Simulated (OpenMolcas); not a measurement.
# Multiconfigurational calculation for Ag²⁺ complex

System: Ag²⁺ with 6 ligands (F; octahedron, 2.25 Å), neutralised by 6 outer point charges of +0.67 e, whose field is part of the energies.
Method: state-averaged SS-CASPT2, IPEA shift 0.25, real shift 0.3 hartree, closed shells 4s 4p of the metal and the valence shells of the ligands correlated, active space 9 electrons in the shell 4d, basis ANO-RCC-VTZP on the metal and ANO-RCC-VDZP on the ligands, DKH2 scalar Hamiltonian, spin-orbit coupling by RASSI with atomic mean-field integrals (OpenMolcas).

**Key numbers**

| quantity | value |
| --- | --- |
| outcome | converged |
| energy of the lowest spin-free term | −5912.00560 hartree |
| energy of the lowest spin-orbit level | −5912.00753 hartree |
| CASPT2 correlation energy | −1.8533 hartree |
| largest spread among components of a term | 103.0 cm⁻¹ |
| lowest reference weight | 0.732 |
| hardware | 1 thread of Arm Neoverse V2, 24 GiB of memory available, shared host |
| wall time | 15 s |

**Notes**

The components of ²T2, which symmetry makes degenerate, are split by 103 cm⁻¹ in CASPT2. This is an artefact; the levels of such states rest on averages and are uncertain by about as much. To bear in mind: orbital doublet at a regular site, Jahn-Teller distortion not allowed for; distances are set from ionic radii, not optimised.

**Input file**
```
&GATEWAY
Coord
7

Ag 0.0 0.0 0.0
F 2.250000 0.000000 0.000000
F 0.000000 2.250000 0.000000
F -2.250000 0.000000 0.000000
F 0.000000 -2.250000 0.000000
F 0.000000 0.000000 2.250000
F 0.000000 0.000000 -2.250000
Basis=Ag.ANO-RCC-VTZP,F.ANO-RCC-VDZP
Group=XYZ
NoMove
AngMom=0.0 0.0 0.0
AMFI
RICD
XField
3 Angstrom 0
5.450000 0.000000 0.000000 0.666667
0.000000 5.450000 0.000000 0.666667
0.000000 0.000000 5.450000 0.666667
&SEWARD
&RASSCF
FileOrb=start.orb
Symmetry=1
Spin=2
nActEl=9 0 0
Inactive=24 24
Ras2=5 0
CIRoot=5 5 1
SDav=5
CIMx=300
Iter=150 100
PrWF=0.3
OrbListing=Nothing
MaxOrb=0
LevShft=1.0
>>> COPY $Project.JobIph JOB001
&RASSI
NrOfJobIphs=1 5
1 2 3 4 5
IphNames
JOB001
EJob
SpinOrbit
DIPRint=1.0
SOCoupling=1000.0
Subsets=2
Property=9
'ANGMOM' 1 'ANGMOM' 2 'ANGMOM' 3 'MLTPL  1' 1 'MLTPL  1' 2 'MLTPL  1' 3
'AMFI' 1 'AMFI' 2 'AMFI' 3
SOProperty=3
'ANGMOM' 1 'ANGMOM' 2 'ANGMOM' 3
>>> COPY JOB001 $Project.JobIph
&CASPT2
Multistate=5 1 2 3 4 5
NoMult
Frozen=11 9
IPEA=0.25
Shift=0.3
MaxIter=60
WThr=0.0 0.3 0.05
PrWF=0.5
NoMix
```

The file start.orb holds starting orbitals from an earlier step. A driver script formed the levels outside the program, from RASSI's spin-orbit matrix and the CASPT2 energies (for multi-state variants, the effective Hamiltonian), averaged over the components of each term or state. The log and the time are those of the CASPT2 step.

Command:
```bash
OMP_NUM_THREADS=1 MOLCAS_MEM=2457 MOLCAS_PROJECT=a pymolcas a.inp > a.log  # once for each step of the input, in one work folder
```

**The program's output (extracts)**
```
--- CASPT2 ---
Orbital specifications:
      -----------------------

      Symmetry species                           1   2
                                                ag  au
      Frozen orbitals                           11   9
      Inactive orbitals                         13  15
      Active orbitals                            5   0
      Secondary orbitals                        49  50
      Deleted orbitals                           0   0
      Number of basis functions                 78  74
Type of calculation                        SS-CASPT2
      Fock operator                              state-specific
      IPEA shift                                 0.25
      Real shift                                 0.30
      Imaginary shift                            0.00
      The input orbitals will be transformed to quasi-canonical
Reference energy:       -5910.1522868283
      E2 (Non-variational):      -1.7436487853
      Shift correction:          -0.1096532136
      E2 (Variational):          -1.8533019989
      Total energy:           -5912.0055888272
      Residual norm:              0.0000002415
      Reference weight:           0.73233
      Contributions to the CASPT2 correlation energy
      Active & Virtual Only:         -0.2166844066
      One Inactive Excited:          -0.2523381562
      Two Inactive Excited:          -1.2746262225
Reference energy:       -5910.1522868283
      E2 (Non-variational):      -1.7436585547
      Shift correction:          -0.1096561387
      E2 (Variational):          -1.8533146933
      Total energy:           -5912.0056015217
      Residual norm:              0.0000002300
      Reference weight:           0.73232
      Contributions to the CASPT2 correlation energy
      Active & Virtual Only:         -0.2166943541
      One Inactive Excited:          -0.2523377385
      Two Inactive Excited:          -1.2746264621
::    CASPT2 Root  1     Total energy:  -5912.00558883
::    CASPT2 Root  2     Total energy:  -5912.00560152
::    CASPT2 Root  3     Total energy:  -5911.96307497
::    CASPT2 Root  4     Total energy:  -5911.96310836
::    CASPT2 Root  5     Total energy:  -5911.96263918
```

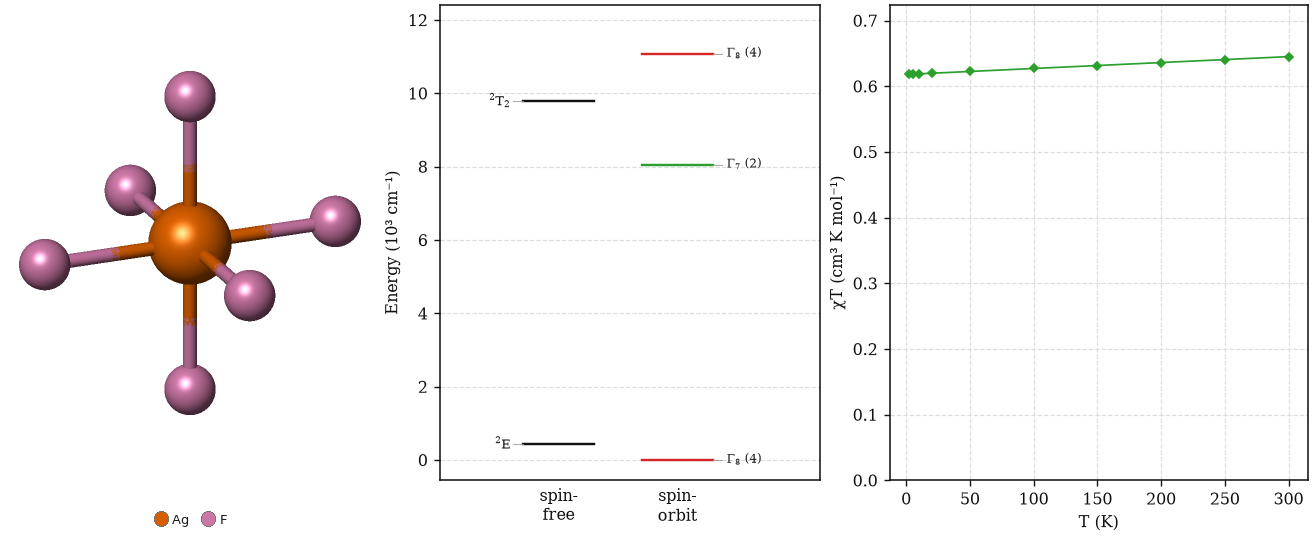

**Figure 1.** Ag²⁺ (4d⁹) with 6 ligands, F⁻, at 2.25 Å (arrangement: octahedron, Oh), neutralised by outer point charges of +0.67 e, and its levels and susceptibility. Labels give the representation in O, Td, D4 or D3 as the site allows (double group for half-integer spin) where it could be assigned and, in brackets, the degeneracy; spin-free states, where drawn, share the zero of the spin-orbit levels. Powder susceptibility by Van Vleck's formula. The ground level is Γ₈, 4-fold degenerate, 100 % from states of spin multiplicity 2. The next level lies at 8,050 cm⁻¹ (Γ₇). The lowest spin-free state is ²E, from the free-ion D term; of the same spin there follows at 9,360 cm⁻¹ (²T₂) above it. A ligand-field fit to the spin-free states gives |10Dq| = 9,360 cm⁻¹. χT is 0.618 cm³ K mol⁻¹ at 2 K and 0.645 at 300 K, an effective moment of 2.27 μB.
